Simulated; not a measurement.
**CH₅ClSi (SMILES [SiH3]CCl): density, localisation and related maps**

```xyz
8

C    -1.4202    0.6725    1.3627
Cl   -0.9169    2.0282    2.4195
Si   -1.1984    1.1602   -0.4532
H    -1.6233    0.0170   -1.3202
H     0.2363    1.4741   -0.7097
H    -2.0417    2.3529   -0.7519
H    -0.8100   -0.2044    1.6238
H    -2.4692    0.4356    1.5931
```

Geometry: PBE0-D3(BJ)/def2-SVP.

Theory: isolated molecule in a Gaussian basis; Kohn-Sham density functional theory, functional PBE0.

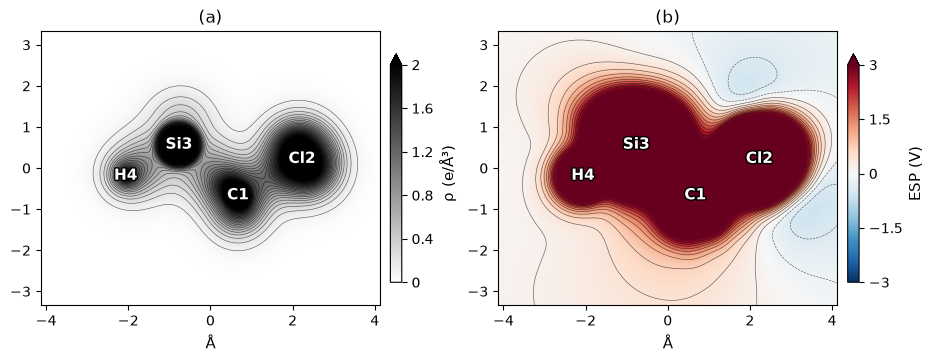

Figure 1. (a) total electron density; (b) electrostatic potential on the plane of atoms Cl2, C1 and Si3.

Question: What does the map show?

Answer:
- Atoms in the plane: C, Cl, Si and H.
- C–Cl (1.79 Å): ρ is about 1.3 e/Å³ halfway.
- C–Si (1.89 Å): ρ at the midpoint is about 0.95 e/Å³.
- Si–H (1.50 Å): ρ at the midpoint is about 0.79 e/Å³.
- In this plane, outside the dense part of the molecule, the potential is most negative (−0.6 V) near Cl2.

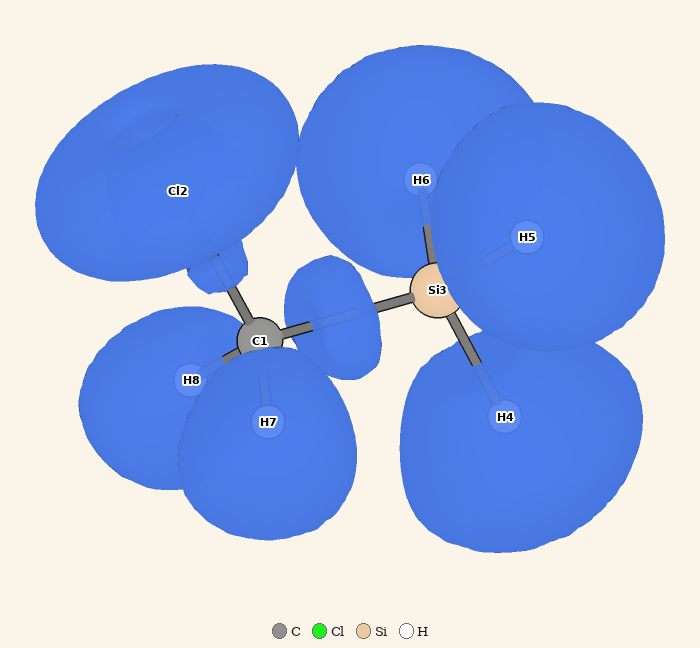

Figure 2. Isosurface of the electron localisation function at 0.8 (blue), seen at a tilt. Core shells and regions of very low density are left out.

Question: What do the ELF domains correspond to?

Answer: The surface consists of one region between bonded C–Cl atoms (shared pairs), one region between bonded C–Si atoms (shared pairs), five regions around hydrogen nuclei and one ring or bowl of non-bonding electrons around Cl. Along the contacts the grid gives the following. C–Cl (1.79 Å): the ELF peaks at about 0.85 between the atoms: localised, covalent bonding. C–Si (1.89 Å): the ELF peaks at about 0.95 between the atoms; a shared electron pair.

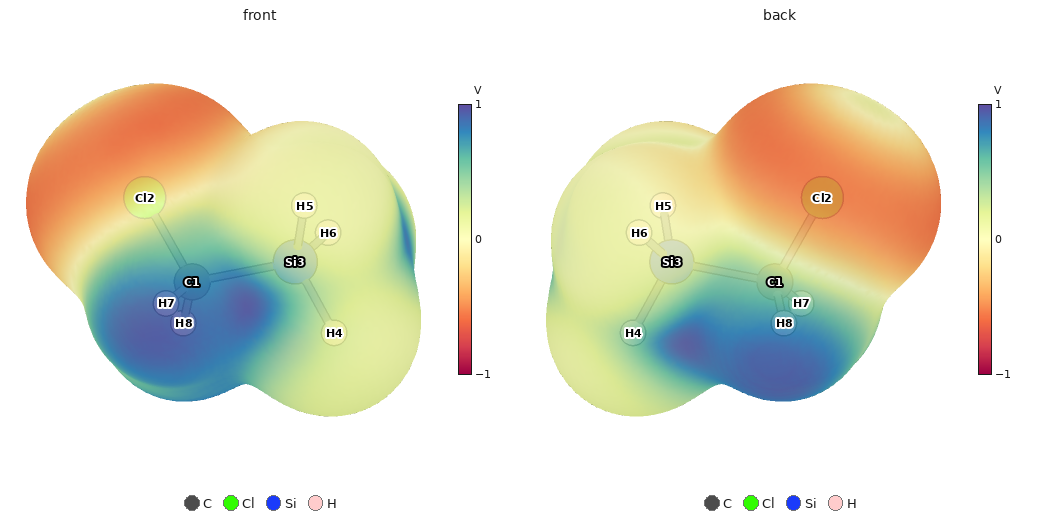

Figure 3. The molecular electrostatic potential painted on the density surface at 0.001 e/bohr³, seen from the front and from behind; red is negative and blue positive.

Question: Where is the surface potential most negative and most positive?

Answer: The most negative region (about −0.6 V) lies over Cl2, the most positive (about +1.0 V) over Si3, H7 and H8.

Question: What dipole moment does the calculation give?

Answer: Its dipole moment is 1.68 D.

Timing: the run behind this (8 atoms in its input) took 11 s of wall time on one thread of Intel Xeon at 2.5 GHz (Skylake/Cascade Lake). Command: `dft run input.yaml --threads 1 --pin off --max-ram 2610MiB --events-out events.jsonl --progress --plain --runs-dir runs`. The host was shared, and the program was a development build.
